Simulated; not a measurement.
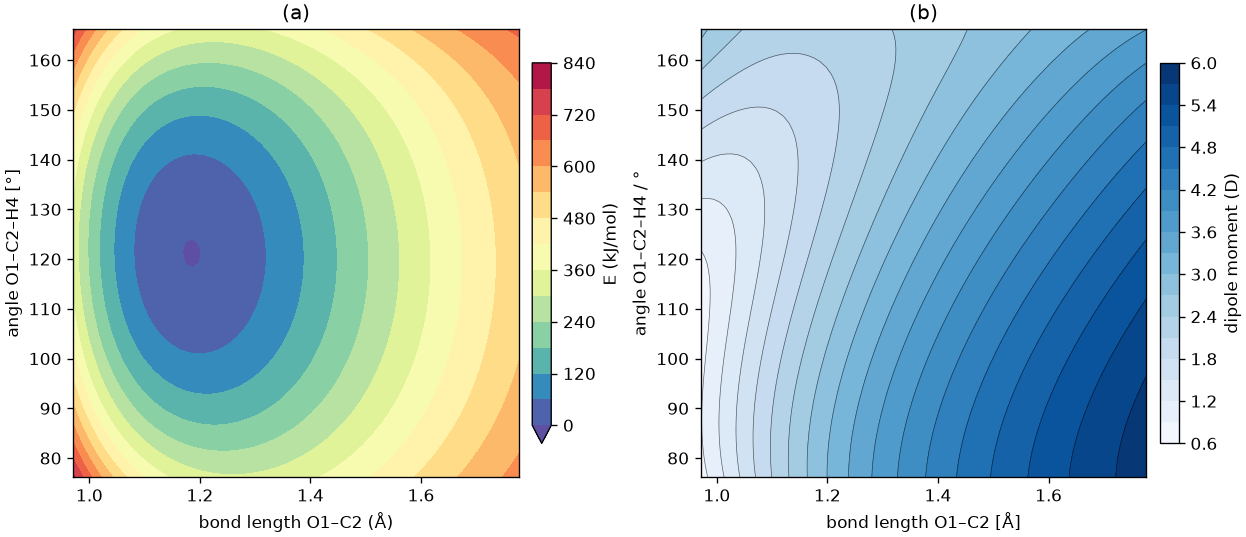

CH3AsO, SMILES O=C[AsH2]. 
- First axis: bond length O1–C2. Second axis: angle O1–C2–H4.
- Nothing is relaxed (all other coordinates rigid).
- Grid: 15 × 15 points.
- Points are written as (first, second).
- Energies are in kJ/mol, from the lowest grid point.
- The reference is spin-restricted, which grows unreliable where a bond is stretched far.
- Computed with RKS BHLYP-D4/def2-TZVP.

Panel (a) is the energy; panel (b) is the computed dipole moment, in D.

In the figure: filled contours. Between grid points the surface is interpolated.

### How does the dipole moment vary over the map, and what is it at the lowest grid point?

Leaving out the highest fifth of the energies, it runs from 0.78 D at (0.971 Å, 108.3°) to 5.39 D at (1.662 Å, 89.0°). At the lowest grid point, (1.202 Å, 121.2°), it is 2.33 D.

Time and hardware: the run behind this (6 atoms in its input) took 9.5 min (wall time) on one thread of Intel Xeon 6975P-C (Granite Rapids). The host was shared with other jobs. The program was a development build.
